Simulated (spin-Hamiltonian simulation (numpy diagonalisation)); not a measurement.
# EPR spectrum of a spin-3/2 vacancy

The curve is the simulated first-derivative EPR signal of a vacancy with spin 3/2 in a powder at 9.4 GHz. The parameters are chosen ones, not those of a real sample.

| parameter | value |
| --- | --- |
| electron spin S | 3/2 |
| g along x, y, z | 2.0035, 2.0035, 2.0035 |
| D, E (MHz) | −13.4, −0.299 |
| A(¹³C) along x, y, z (MHz) | 60.6, 60.6, 107 |
| isotopes | natural (1.1 % ¹³C) |
| microwave frequency (GHz) | 9.4 |
| line width, peak to peak (mT) | 1.5 |

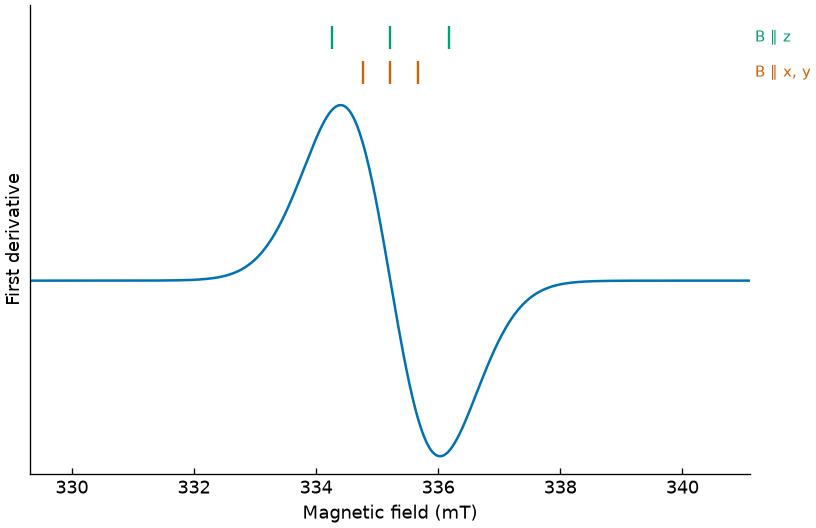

The marks above the curve show where single crystallites absorb with the field along the named axis, hyperfine splitting left out.

**How does the size of D show in the marks for a field along z?** The three marks are 1.0 mT apart. Their step is 2|D|/(g μ_B), so |D| = 13.4 MHz.
